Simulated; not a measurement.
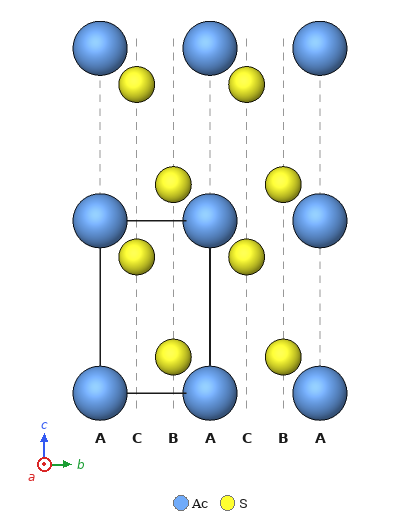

The picture looks along a close-packed row of the hexagonal mesh; c points upwards. The dashed lines mark the three columns A (0, 0), B (1/3, 2/3) and C (2/3, 1/3). The sequence starts with the first layer at or above the cell's origin.

AcS₂ (space group P-3m1, No. 164): the geometry relaxed at fixed volume with DFT PBEsol, scalar-relativistic, plane waves, PAW; the starting structure was generated, so it need not be a known form of this composition.

Read off the stacking sequence over one period.

Ac(A) – S(B) – S(C) (three layers in 6.24 Å).

How are the S layers alone stacked?

S layers alone: BC, the hexagonal type.

Which positions between or in the S layers do the other atoms fill?

Ac: one octahedral site (per hexagonal cell). One of the two gaps between S layers is empty, 3.62 Å wide.

What short polytype symbol fits?

Polytype symbol 1T, the symbol of a layered MX2 polytype (number of slabs in the repeat and lattice).

Heights of the layers:

```csv
layer,atoms (column),height (Å),to next (Å)
1,Ac(A),0.00,1.31
2,S(B),1.31,3.62
3,S(C),4.93,1.31
```

Run time: the PBEsol fixed-volume relaxation behind this (3 atoms in its input) needed 14 s of wall time on 4 threads (processor not recorded). The command was `dft run input.yaml --threads 4 --pin off --max-ram 4096MiB --backend cpu --events-out ev --progress --plain --runs-dir out`. The program was a development build.
